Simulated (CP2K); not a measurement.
# Nitrate: bond lengths and angles

Nitrate (NO₃, charge −1), its geometry optimised with PBE in CP2K.

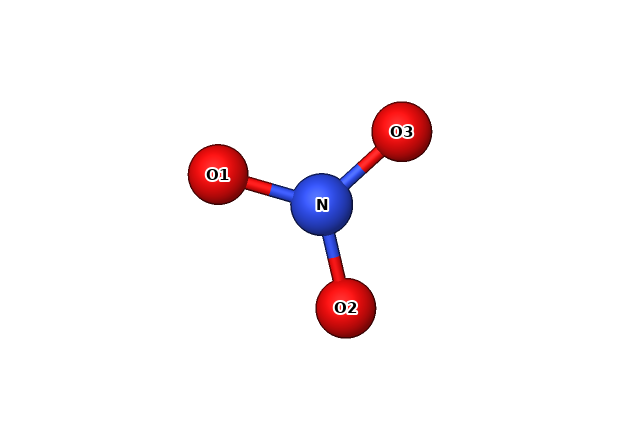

All atoms lie in one plane, to within 0.01 Å. All three bonds measure 1.277 Å.

| bond | length (Å) |
| --- | --- |
| O1–N | 1.278 |
| N–O2 | 1.275 |
| N–O3 | 1.277 |

```
  angle  degrees
O1–N–O2    120.0
O1–N–O3    120.7
O2–N–O3    119.4
```

Cost of the run (CP2K, relaxation, PBE, NO3, 4 atoms, charge -1, basis TZV2P-MOLOPT): 2.4 min of wall time on 2 threads of Arm Neoverse V2, shared host.
